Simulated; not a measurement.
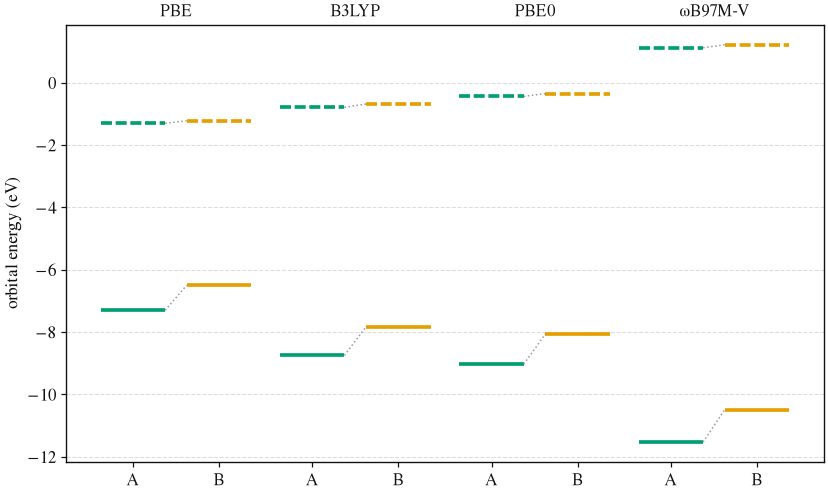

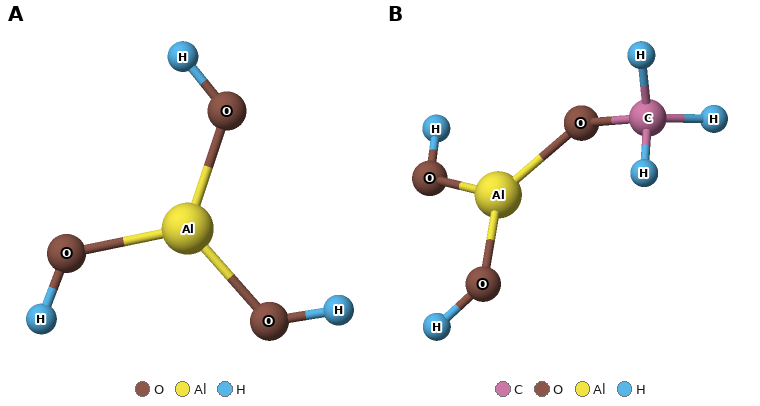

One change: A, AlH₃O₃ (SMILES [OH][Al]([OH])[OH]), becomes B, CH₅AlO₃ (SMILES C[O][Al]([OH])[OH]). H on O is replaced by CH₃. HOMO (solid) and LUMO (dashed) computed in def2-TZVPP at PBE0-D4/def2-TZVP geometries, both minima by their frequencies, gas phase. Empty levels above zero depend strongly on the basis.

Question: What does the change do to HOMO and LUMO?

Answer: PBE: the HOMO rises by 0.80 eV, the LUMO rises by 0.08 eV, and the separation goes from 6.00 to 5.27 eV. B3LYP: the HOMO rises by 0.92 eV, the LUMO rises by 0.11 eV, and the separation goes from 7.96 to 7.15 eV. PBE0: the HOMO rises by 0.96 eV, the LUMO rises by 0.09 eV, and the separation goes from 8.59 to 7.72 eV. ωB97M-V: the HOMO rises by 1.03 eV, the LUMO rises by 0.09 eV, and the separation goes from 12.65 to 11.71 eV.

Question: Do the functionals agree on the effect?

Answer: They agree on the direction for both levels; the HOMO shift lies between 0.80 and 1.03 eV and the LUMO shift between 0.08 and 0.11 eV, while the separations themselves differ by up to 6.7 eV between functionals.

Known limits of this run: one conformer of each flexible molecule.
